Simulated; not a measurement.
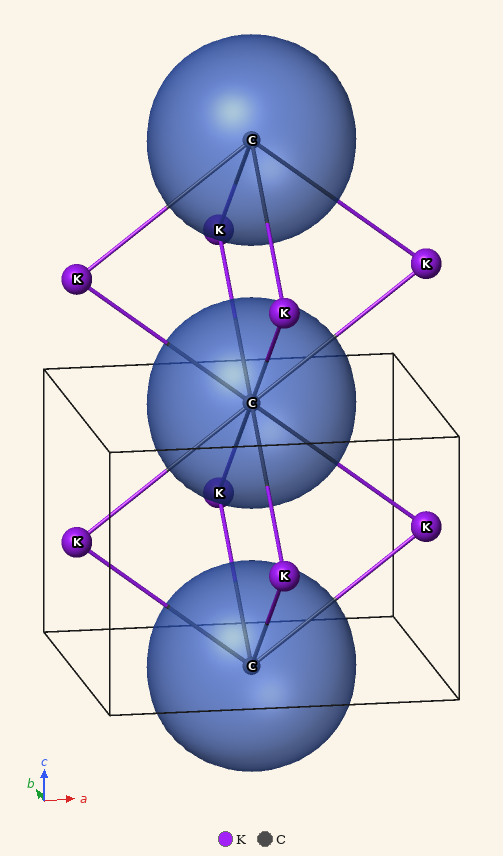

Figure. K2C. Isosurface of the magnetisation density (up minus down) at +0.03 e/Å³ (blue), seen slightly off an axis. Sticks mark near contacts.

Space group P4/mmm; a structure generated by program, which may or may not match a known phase; spin-polarised.

The calculation used DFT PBE, scalar-relativistic, plane waves, PAW.

```xyz
3
Lattice="5.0412 0.0000 0.0000 0.0000 5.0412 0.0000 0.0000 0.0000 3.8395" Properties=species:S:1:pos:R:3 pbc="T T T"
K     0.0000    2.5206    1.9197
K     2.5206    0.0000    1.9197
C     2.5206    2.5206    0.0000
```

### Describe the spin distribution.

The largest spin moments sit on C: +1.8 μB in one cell of 3 atoms: parallel main moments, as they must be, since the calculation's own cell holds one magnetic site. The cell of the calculation (3 atoms) carries 2.0 μB of net spin moment.

Run time: the PBE cell relaxation behind this (3 atoms in its input) took 3.9 min of wall time on one thread of Intel Xeon at 2.5 GHz (Skylake/Cascade Lake), with a peak memory of 0.65 GiB. The host was shared, so the time is rough. The program was a development build.
